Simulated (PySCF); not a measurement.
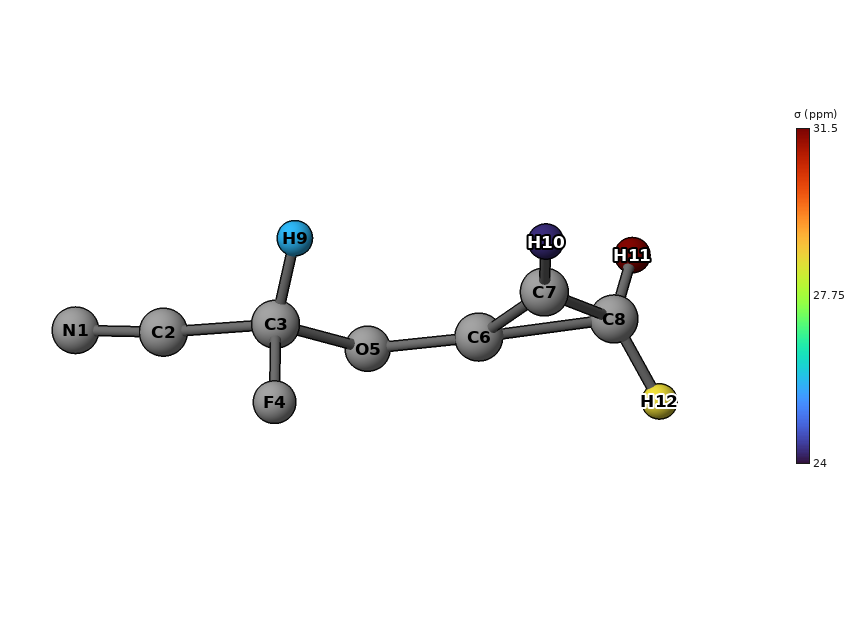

Atoms are coloured by their isotropic NMR shieldings (H only, the others grey). Geometry: a distorted geometry made from a computed GFN2-xTB structure, not a minimum. Method: GIAO PBE0/pcSseg-1 NMR shielding, non-relativistic, gas phase (PySCF 2.14.0).

Give the isotropic NMR shieldings of the H atoms atom by atom.

```csv
atom,σ (ppm)
H9,25.81
H10,24.27
H11,31.43
H12,28.57
```

The PBE0/pcSseg-1 NMR shielding run behind this (12 atoms in its input) took 18 s on one thread (processor not recorded).
